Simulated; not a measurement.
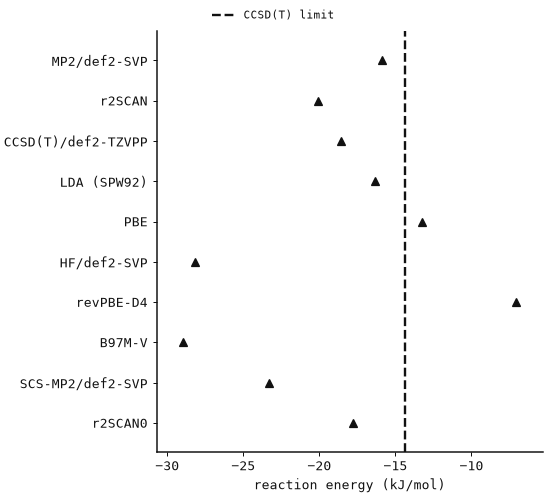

Electronic reaction energy of CH₄BBrSi (Br[SiH]1BC1) + HF (F) → CH₄BFSi (F[SiH]1BC1) + HBr (Br) (SMILES in brackets) at several levels (functionals in def2-TZVPP unless a basis is named), isolated molecules at PBE0-D4 triple-zeta geometries, minima by their frequencies, no zero-point or thermal terms. The line is frozen-core CCSD(T) at the basis limit (MP2 extrapolated from triple and quadruple zeta, plus CCSD(T) less MP2 in a smaller set). No dispersion term is added to r2SCAN, PBE and r2SCAN0. The distance of MP2/def2-SVP, CCSD(T)/def2-TZVPP, HF/def2-SVP and SCS-MP2/def2-SVP to the limit includes basis error. The limit lies 4.2 kJ/mol from CCSD(T)/def2-TZVPP, so the line itself is uncertain by a part of that.

> Which level comes closest to the line (CCSD(T) limit), and which misses most?

Closest PBE (−13.2 kJ/mol), against −14.4 kJ/mol; farthest B97M-V (−29.0 kJ/mol).

> Give the values.

```tsv
level	kJ/mol	less CCSD(T) limit
MP2/def2-SVP	−15.9	−1.5
r2SCAN	−20.1	−5.7
CCSD(T)/def2-TZVPP	−18.6	−4.2
LDA (SPW92)	−16.4	−2.0
PBE	−13.2	1.1
HF/def2-SVP	−28.2	−13.8
revPBE-D4	−7.1	7.3
B97M-V	−29.0	−14.6
SCS-MP2/def2-SVP	−23.3	−9.0
r2SCAN0	−17.8	−3.4
CCSD(T) limit	−14.4	0.0
```

Caveats: no scalar relativity up to krypton; outer-core shells are correlated without core-valence functions, which makes the correlated values less sure.
